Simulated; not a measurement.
# MoS2 monolayer (2H): phonons and vibrational spectra, part 2 of 3

Task: relax MoS2 monolayer (2H), then find its harmonic phonons.

DFT PBEsol, scalar-relativistic, plane waves, PAW; PAW set soft_1.

So far. Step 2 (Relaxation): The program solves this slab on a cell height of its own, 30.0 Å, in place of the one typed.

**3. Tight relaxation**

Phonons need a cell at rest on their own settings, so the relaxation is repeated with tight tolerances on forces and stress on the k mesh and occupations of the first response run.

Contents of input.yaml:

```yaml
crystal:
  lattice:
    - [3.1406011151, 0.0, 0.0]
    - [-1.5703005576, 2.7198403489, 0.0]
    - [0.0, 0.0, 30.0]
  atoms:
    - { symbol: Mo, position: [0.3333333333, 0.6666666667, 0.3333333333] }
    - { symbol: S, position: [0.6666666667, 0.3333333333, 0.3852806503] }
    - { symbol: S, position: [0.6666666667, 0.3333333333, 0.2813860164] }
  periodic: [true, true, false]
kpoints:
  mp_grid: { grid: [12, 12, 1] }
hamiltonian:
  xc: pbesol
  pseudopotentials: { kind: paw, paw: { folder: soft_1 }, xc_functional: pbe }
scf:
  occupations: { method: fixed }
output:
  forces: true
  stress: true
  eigenvalues: true
  write_density: true
  write_potential: true
  elf: true
  volumetric_format: npy
relax:
  adjacent_minimum: "off"
  f_tol: 0.001
  max_steps: 60
  cell: { stress_2d_tol: 0.002 }
```

Started as:

```bash
dft run input.yaml --threads 8 --pin off --max-ram 16384MiB --backend cpu --events-out ev --progress --plain --runs-dir out
```

Numbers of over 12 decimals in the logs are rounded to 6 here.

The program printed:

```text
[...]
Crystal: 3 atoms, lattice volume = 256.258 Å³
Basis set: ecut = 420 eV, 4961 PW (Γ), exchange–correlation on 48×48×432 points (8 copies of the dense FFT grid, shifted against one another)
Bands: 17, of which v1, the nominal top of the filled ones, is band 13 counted from 1 (12 counted from 0)
Symmetry: 12 space group operations
[...]
--- Relaxed structure (1 steps of the walk, 1 accepted, 1 SCFs on fresh bases) ---
[...]
cell:  # Å, volume = 256.2580 Å³
    - [3.140601, 2.88676563036012e-11, 0.0]
    - [-1.570301, 2.719840, 0.0]
    - [0.0, 0.0, 30.0]
  atoms:
    - { symbol: Mo, position: [0.333333, 0.666667, 0.333333] }
    - { symbol: S, position: [0.666667, 0.333333, 0.385281] }
    - { symbol: S, position: [0.666667, 0.333333, 0.281386] }
[key lines of the parts left out:]
SCF converged after 10 iterations
Free energy (F): -6670.174277 eV
Fermi energy:    -5.968625 eV
P = ½ c Tr σ = 0.0001 N/m
```

It took 7 s on 8 threads of Arm Neoverse N1, shared host; peak memory 0.62 GiB.

Little changed from the start: no atom moved by 0.005 Å and no cell edge by 0.1 %.

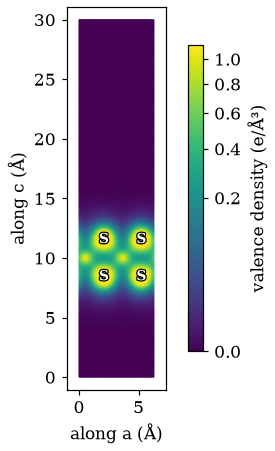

Valence density in the ac plane at fractional y = 0.333, with atoms of S within 0.2 Å of it. It is the smooth field of the valence electrons, not physical close to the nuclei. The colour scale is stretched toward low values.

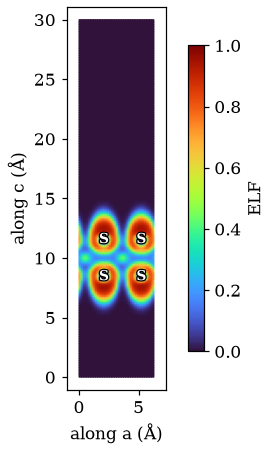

ELF in the ac plane at fractional y = 0.333, with atoms of S within 0.2 Å of it. It is the smooth field of the valence electrons, not physical close to the nuclei.

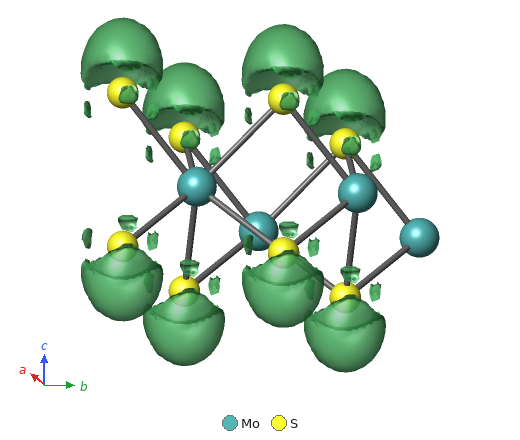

Surface of ELF = 0.85. 2×2×1 cells are drawn.

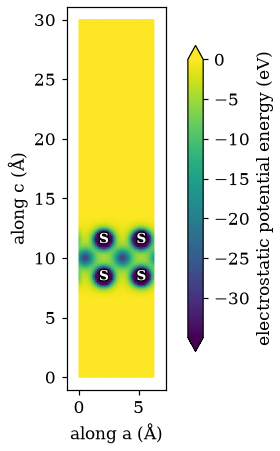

Electrostatic potential energy in the ac plane at fractional y = 0.333, with atoms of S within 0.2 Å of it. With pseudopotentials it is smooth inside the atoms' cores, unlike the true potential.

The largest force component left is 0.033 meV/Å, within the tolerances set.

**4. Zone-centre response**

The zone centre comes first: it holds the modes that light can see, as far as symmetry allows. The response to a homogeneous field gives the Born charges and the dielectric tensor, and its change with displacement the Raman tensors.

input.yaml, the sections that differ from step 3:

```yaml
output:
  eigenvalues: true
phonons:
  method: dfpt
  dielectric: true
  raman: true
# crystal, kpoints, hamiltonian, scf: as in step 3
# relax: removed
```

The program printed:

```text
Warning: phonons.dielectric: true without phonons.rigid_motions: the static dielectric tensor ε⁰ will be withheld (ε∞, Z* and the rows of modes are given); for a crystal or a slab, whose only rigid motions are the translations, set phonons.rigid_motions: translations
[...]
Crystal: 3 atoms, lattice volume = 256.258 Å³
Basis set: ecut = 420 eV, 4961 PW (Γ), exchange–correlation on 48×48×432 points (8 copies of the dense FFT grid, shifted against one another)
Bands: 17, of which v1, the nominal top of the filled ones, is band 13 counted from 1 (12 counted from 0)
Symmetry: 12 space group operations
k-points: 43 of 144 (irreducible under 2 space group operations, time reversal used)
[...]
SCF iter   1: F=—  HF=-6671.600677 eV  |F-HF|=—  |Δ(HF+E_count)|=         —  Δρ=3.93e-2  dr2=5.78e0  ethr=3.10e-3  ⟨swp⟩=7.9  Hψ=5379  notcnv=0  defer=66
[...]
SCF iter  11: F=-6670.174277 eV  HF=-6670.174277 eV  |F-HF|=4.37e-11  |Δ(HF+E_count)|=  1.87e-10  Δρ=3.95e-8  dr2=5.76e-12  ethr=1.00e-12  ⟨swp⟩=21.6  Hψ=9158  notcnv=0
SCF 1 converged in 11 iterations: F = -6670.174277 eV  dr2 = 5.76e-12
[...]
DFPT response loops at Γ: preconditioner auto → none (the input reference at scf.mixing.eps_inf says where Resta's filter doesn't serve); β = 0.50; Broyden in place of MSR1
── the response to a field inside a basis, on 18×18×2 k-points: an SCF that follows is theirs, and a resumed run solves both again ──
Bands: 14, of which v1, the nominal top of the filled ones, is band 13 counted from 1 (12 counted from 0)
k-points: 90
[...]
Eigensolver: Dense (90 Hₖ)
SCF iter   1: F=—  HF=-6670.168456 eV  |F-HF|=—  |Δ(HF+E_count)|=         —  Δρ=7.00e-5  dr2=2.46e-6  ethr=1.00e-1
[...]
SCF iter   6: F=-6670.168458 eV  HF=-6670.168458 eV  |F-HF|=5.46e-12  |Δ(HF+E_count)|=  1.37e-10  Δρ=5.65e-8  dr2=4.67e-12  ethr=2.03e-12
SCF 1 converged in 6 iterations: F = -6670.168458 eV  dr2 = 4.67e-12
[...]
SCF converged after 11 iterations
Free energy (F): -6670.174277 eV
[...]
Internal energy: -6670.174277 eV  (E = F + TS)
E sigma→0 (E₀):  -6670.174277 eV
Fermi energy:    -5.968625 eV
[...]
--- Band table (eV; the first three rows and the last of 43) ---
  k-point 0: bands = [... 9 lower, -7.8155, -7.4266, -7.4266, -6.0406, -3.0716, -3.0716, -2.7952, -2.7952]
  k-point 1: bands = [... 9 lower, -8.2923, -7.5995, -7.1148, -6.0836, -3.2190, -3.1071, -2.9207, -2.8820]
  k-point 2: bands = [... 9 lower, -8.1506, -8.0049, -7.0302, -6.3012, -3.6041, -3.2856, -3.2095, -2.4509]
  k-point 42: bands = [... 9 lower, -9.2857, -8.9542, -7.5994, -6.4849, -3.6960, -2.9769, -2.8224, -1.1741]
--- Phonons (Γ-DFPT): 4 representative perturbations + reference, on 43 of 144 k-points (Σ response iterations 18) ---
  k mesh reduced under 2 symmetry operations, with k and −k counted as one. Each operation leaves every solved perturbation unchanged. A smaller set is not considered because the run solves the response to a homogeneous field
  ASR residual: 5.236e-5 → 0.000e0 eV/Å²; symmetrization residual: 5.859e-6 eV/Å²
  ASR residual per site (eV/Å²): 2.51e-5 5.24e-5 5.24e-5
  Γ frequencies (cm⁻¹): 0.00 0.00 0.00 285.72 285.72 386.51 386.51 406.71 472.24
  ε∞ (high-frequency dielectric tensor):
        3.833182     0.000000     0.000000
        0.000000     3.833182     0.000000
        0.000000     0.000000     1.170096
  α∞ (the layer's polarisability for a field applied outside it; Å, Gaussian; ε∞ is over the cell's 30.000 Å):
        6.763724     0.000000     0.000000
        0.000000     6.763724     0.000000
        0.000000     0.000000     0.406074
  ε⁰ (static dielectric tensor): not given — the deck does not say what the cell's rigid motions are, and on a molecule in a box or a wire the rigid rotations would enter the sum over the modes at Γ. For a crystal or a slab, whose only rigid motions are the translations, set phonons.rigid_motions: translations.
  Born effective charges Z* (e; rows j = field, columns β = displacement):
    site 0:
        -1.13108   -0.00000    0.00000
         0.00000   -1.13108    0.00000
         0.00000    0.00000   -0.08077
    site 1:
         0.56554    0.00000   -0.00000
        -0.00000    0.56554    0.00000
        -0.00000    0.00000    0.04038
    site 2:
         0.56554    0.00000    0.00000
        -0.00000    0.56554   -0.00000
         0.00000   -0.00000    0.04038
  Z* charge neutrality: 1.278e-3 e pre-enforcement
  solved inside a basis spanned on kpoints, on 18×18×2 k-points transformed towards the longest dipole: ε∞ is read to err by 1.2e-2, Z* by 1.5e-2 e (field_mesh: kpoints solves on kpoints); Z* is corrected for what the basis lacks
  Raman tensors (in the event stream and the table raman_tensors.tsv): an entry may err by 4.9e-2 Å², one of the second-order susceptibility by 1.4e-2 pm/V (basis, points and sum rule); their sum over the sites missed zero by 2.699e-4 Å² ahead of its enforcement
  optical modes at Γ without the LO–TO term, one row a degenerate level:
      ω (cm⁻¹)  modes    IR ((D/Å)²/amu)  static Raman (Å⁴/amu)  depolarisation
        285.72      2             0.0000                 0.0003           0.750
        386.51      2             1.5359               318.6450           0.750
        406.71      1             0.0000                88.7347           0.099
        472.24      1             0.0039                 0.0000               —
```

Run time: 4.1 min. Hardware: 8 threads; peak memory 2.9 GiB; 30 min of CPU time.

Numbers from this step:

* sum-rule residual before enforcement: 5.24e-5 eV/Å²
* miss of the charge sum rule: 0.001278 e
* estimated error of the dielectric tensor: 0.01230
* estimated error of the Born charges: 0.01526 e
* point group: -6m2
* highest optical mode at the zone centre (no LO-TO term): 472.2 cm⁻¹
* lowest optical zone-centre mode: 285.7 cm⁻¹
* largest Born charge (third of the trace): -0.781 e

Without the LO-TO term. Patterns of degenerate modes are one choice out of their space. The modes at Γ (shares of kinetic energy by element, %):

| mode | frequency (cm⁻¹) | symmetry | Mo % | S % |
| --- | --- | --- | --- | --- |
| 1 | 0.0 | acoustic | 60 | 40 |
| 2 | 0.0 | acoustic | 60 | 40 |
| 3 | 0.0 | acoustic | 60 | 40 |
| 4 | 285.7 | E'' | 0 | 100 |
| 5 | 285.7 | E'' | 0 | 100 |
| 6 | 386.5 | E' | 40 | 60 |
| 7 | 386.5 | E' | 40 | 60 |
| 8 | 406.7 | A1' | 0 | 100 |
| 9 | 472.2 | A2'' | 40 | 60 |

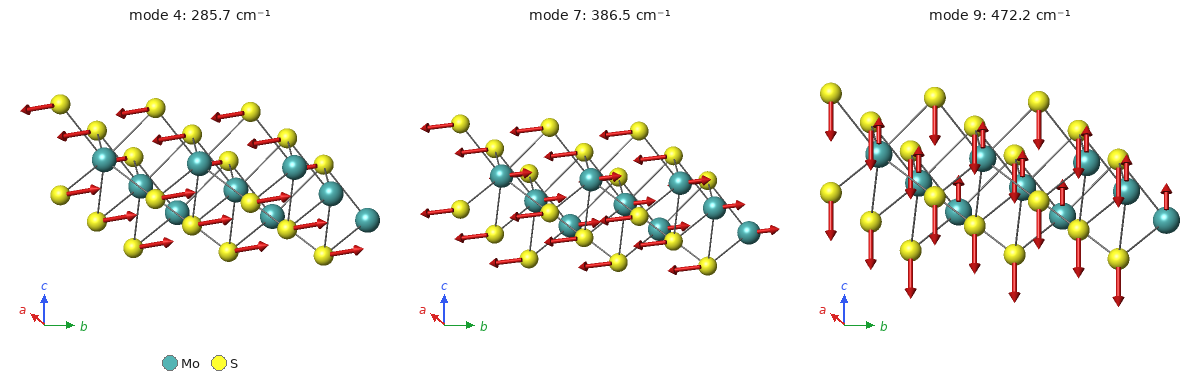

Displacement patterns of modes 4, 7 and 9 at Γ; arrows are exaggerated. 3×3×1 cells are drawn.

High-frequency dielectric tensor, averaged over the cell of height 30.0 Å or as lengthened by the program, vacuum included. Tensor:

|  | x | y | z |
| --- | --- | --- | --- |
| x | 3.833 | 0 | 0 |
| y | 0 | 3.833 | 0 |
| z | 0 | 0 | 1.17 |

Born charge (rows field, columns displacement) (e), principal values of the symmetric part by kind of site:

| atom | atoms with these values | low | middle | high | mean |
| --- | --- | --- | --- | --- | --- |
| Mo1 | 1 | -1.13 | -1.13 | -0.08 | -0.78 |
| S2 | 2 | 0.04 | 0.57 | 0.57 | 0.39 |

In full for Mo1:

```
-1.13  0.00  0.00
 0.00 -1.13  0.00
 0.00  0.00 -0.08
```

Transverse modes. Lines of the infrared spectrum (strongest = 100):

| position (cm⁻¹) | label | relative intensity |
| --- | --- | --- |
| 286 | E'' | 0.0 |
| 386 | E' | 100 |
| 407 | A1' | 0.0 |
| 472 | A2'' | 0.3 |

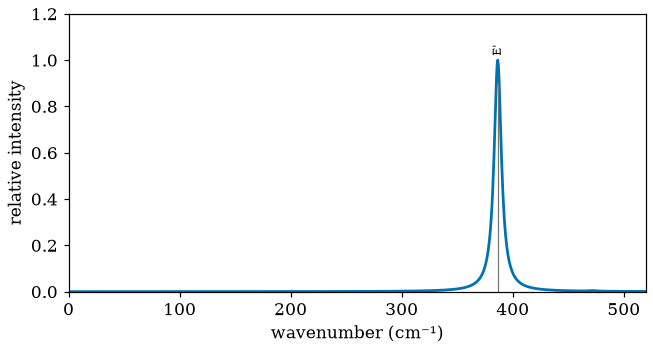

The infrared spectrum, broadened with Lorentzians of width 8 cm⁻¹; bars mark the lines.

Activity x (w_L - w)^4 (n + 1)/w, 532 nm, 300 K; the tensors are static ones, while 532 nm light lies above the computed direct gap, where resonance would change the heights. Raman lines, with heights relative to the strongest:

| position (cm⁻¹) | label | relative intensity |
| --- | --- | --- |
| 286 | E'' | 0.0 |
| 386 | E' | 100 |
| 407 | A1' | 26 |
| 472 | A2'' | 0.0 |

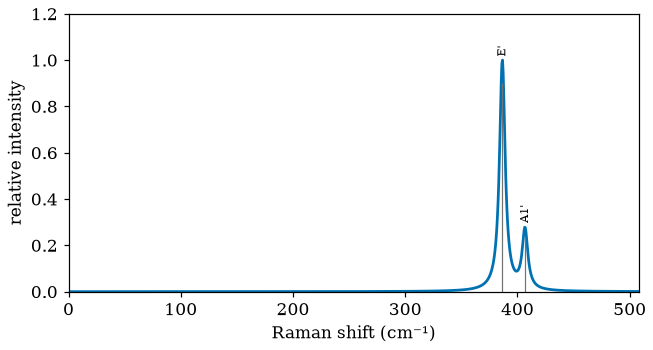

The Raman spectrum, broadened with Lorentzians of width 6 cm⁻¹; bars mark the lines.

Before it was imposed, the acoustic sum rule was missed by 5.2e-5 eV/Å² and the charge sum rule by 0.0013 e. Small misses are needed for a sound result but don't prove that mesh and cutoff are converged. The lowest optical mode is real, 286 cm⁻¹.

(Continued in part 3 of 3.)

[Logs are printed without paths, hosts, clocks, repeated set-up lines and the standing remarks that a program may print on its own settings, such as how far it seeks lower states.]

[Hosts, paths, dates, database ids (printed as entryN), source tags and the programs' standing remarks are cut or masked in the printed files.]
